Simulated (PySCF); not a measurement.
```yaml
atoms:
  - { symbol: O, position_ang: [-0.9214, -2.1579, 0.2643] }
  - { symbol: C, position_ang: [-1.1245, -1.0022, 0.1931] }
  - { symbol: F, position_ang: [-2.3936, -0.5212, 0.2916] }
  - { symbol: C, position_ang: [-0.1619, 0.1007, 0.0024] }
  - { symbol: C, position_ang: [-0.5645, 1.3757, -0.0326] }
  - { symbol: F, position_ang: [0.2418, 2.3949, -0.1886] }
  - { symbol: C, position_ang: [1.2815, -0.3477, -0.1265] }
  - { symbol: F, position_ang: [1.7046, -0.9340, 0.9989] }
  - { symbol: F, position_ang: [2.1197, 0.6568, -0.3793] }
  - { symbol: F, position_ang: [1.4273, -1.2329, -1.1167] }
  - { symbol: H, position_ang: [-1.6036, 1.6705, 0.0675] }
```

Geometry: GFN2-xTB.

These are results of PBE0/pcSseg-1, SCF density, gas phase, non-relativistic in PySCF 2.14.0, not measurements.

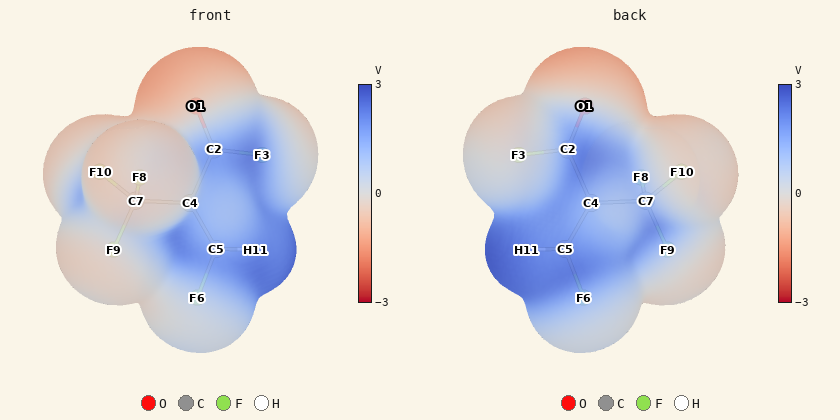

C₄HF₅O (SMILES O=C(F)/C(=C/F)C(F)(F)F). The electrostatic potential painted on the density surface at 0.004 e/bohr³, seen from the front and from behind; red is negative and blue positive.

> Where is the surface potential most negative and most positive?

The most negative region (about −1.3 V, or −30 kcal/mol for a unit charge) lies over O1, the most positive (about +2.6 V, or +60 kcal/mol for a unit charge) over H11. O1 is a likely acceptor of a hydrogen bond.

Timing: the PBE0/pcSseg-1 NMR shielding run behind this (11 atoms in its input) took 34 s (wall time) on one thread of Intel Xeon Platinum 8488C, with a peak memory of 0.78 GiB. The host was shared with other jobs, which can slow a run.
